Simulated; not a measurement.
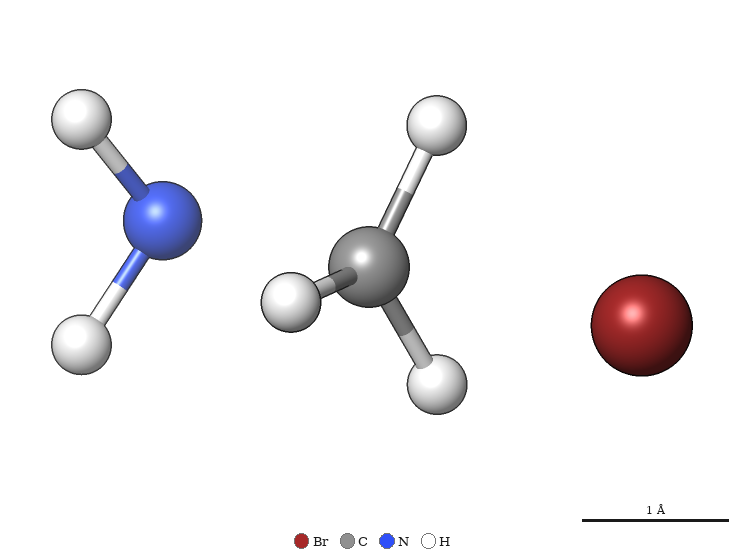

The structure as it stands in the input.

The calculation was set up as follows.

```yaml
crystal:
  periodic: [false, false, false]
  atoms:
    - {symbol: Br, position_ang: [-2.005581, -1.818536, 0.881558]}
    - {symbol: C, position_ang: [-0.223920, -0.277109, 0.217558]}
    - {symbol: N, position_ang: [1.168982, 0.902580, -0.259907]}
    - {symbol: H, position_ang: [-0.508465, 0.203144, 1.143811]}
    - {symbol: H, position_ang: [-0.889400, -0.176779, -0.630007]}
    - {symbol: H, position_ang: [0.369267, -1.178392, 0.291168]}
    - {symbol: H, position_ang: [1.425230, 0.572326, -1.194566]}
    - {symbol: H, position_ang: [0.663787, 1.772666, -0.449615]}
basis:
  gaussian: {orbitals: def2-SVPD}
total_charge: -1
hamiltonian: {xc: pbe0, dispersion: d4}
saddle:
  f_tol: 0.04
  max_steps: 70
  order_check: false
  mode_guess:
    - [-0.7279, -0.6297, 0.2713]
    - [1.4661, 1.2550, -0.5243]
    - [-0.7383, -0.6253, 0.2531]
    - [0.0000, 0.0000, 0.0000]
    - [0.0000, 0.0000, 0.0000]
    - [0.0000, 0.0000, 0.0000]
    - [0.0000, 0.0000, 0.0000]
    - [0.0000, 0.0000, 0.0000]
```

Output (its end):

```
mean field -72631.79154045 eV, -2669.1691075149 hartree, gradient 2.2e-6 eV, S^2 0.000000; 0 other end points of the search recorded, 0 dependent functions left out
the calculation of the forces begins
reference -72631.79158661 eV, -2669.1691092112 hartree; 27, 27 occupied and 94, 94 virtual orbitals, 1275 factors
saddle step  53: F+E_penalty+E_count = -72631.85013728 eV  max|allowed force component| = 2.199e-2 eV/Å  curvature = -0.0291 eV/Å²  mode residual = 9.52e-2 eV/Å²  Δτ_max = 0.0500 Å  (12 rotations, 20 force calls, 360 SCF iters)  cluster: 3 rotations left out, max|force component along them| = 3.920e-9 eV/Å
Error: the saddle search stopped after 53 steps at a force within `saddle.f_tol`, on a geometry that it can call neither a saddle nor a minimum. The deciding curvature is -0.029 ± 0.035 eV/Å² (`saddle.curvature_tol` = 5.0e-2) with a residual of 9.52e-2 eV/Å² (`saddle.rotation.residual_tol` = 1.0e-1); the other curvature read beside it is -0.000 ± 0.080 eV/Å². A curvature within its tolerance of zero comes of noisy forces (tighten `saddle.dr2_threshold` and, under a hybrid functional on plane waves, `saddle.exx_energy_threshold`; in a Gaussian basis set `accuracy: high`), of a flat stretch of a valley (tighten `saddle.f_tol`), or of solves that end off the electron count, as they can under `cold` smearing where the levels leave a gap (set `scf.occupations.method` to `fixed`, `gaussian`, `fermi_dirac` or, not under a hybrid functional, `methfessel_paxton`). For a residual above its tolerance raise `saddle.rotation.max_rotations` and `saddle.rotation.max_unguided_rotations`, or loosen `saddle.rotation.residual_tol` where the forces' noise keeps it out of reach. The ± is a reading's asymmetry, taken as the error of a positive curvature. Such a curvature stays undecided where it or the other curvature read, less its own ±, is not over `saddle.curvature_tol`. A negative one must be confirmed at half of `saddle.amplitude`, with the atoms moved between the exchange–correlation grid's points (not under `hamiltonian.xc: hf`) and by an estimate at the nearby stationary point. Where `saddle.amplitude` is far under its default, raise it towards the default first. Otherwise see `saddle.amplitude`. From 38 of its steps this search moved with no negative curvature along its mode to follow. A search started from a geometry of this one does not count those moves and, where it converges, warns only of its own
F+E_penalty+E_count at the last step = -72631.85013728 eV
to start another search from the last step: its geometry and its mode (saddle.mode_guess, Cartesian):
  atoms:
    - { symbol: Br, position_ang: [-3.04211373, -2.82397665, 1.44132410] }
    - { symbol: C, position_ang: [-1.57832557, -1.58510354, 0.94219046] }
    - { symbol: N, position_ang: [3.10401802, 2.77096466, -1.29452831] }
    - { symbol: H, position_ang: [-1.51406516, -0.81741125, 1.71928776] }
    - { symbol: H, position_ang: [-1.82895282, -1.14555775, -0.02782924] }
    - { symbol: H, position_ang: [-0.65467937, -2.16900638, 0.88478065] }
    - { symbol: H, position_ang: [3.13459747, 2.28965733, -2.20228249] }
    - { symbol: H, position_ang: [2.37942115, 3.48033358, -1.46294293] }
  mode_guess:
    - [0.18405427, 0.17075013, -0.08696334]
    - [0.17337494, 0.17166148, -0.09956911]
    - [-0.43753727, -0.41738519, 0.22563523]
    - [0.17619522, 0.17429887, -0.10282807]
    - [0.17041147, 0.16975397, -0.09952325]
    - [0.17532748, 0.17555257, -0.10204337]
    - [-0.21910192, -0.22526241, 0.13092375]
    - [-0.22272419, -0.21936942, 0.13436815]
```

The run did not converge.

Cost: the calculation behind this (8 atoms in its input) lasted 3.4 min of wall time on 4 threads (processor not recorded). The program was a development build.
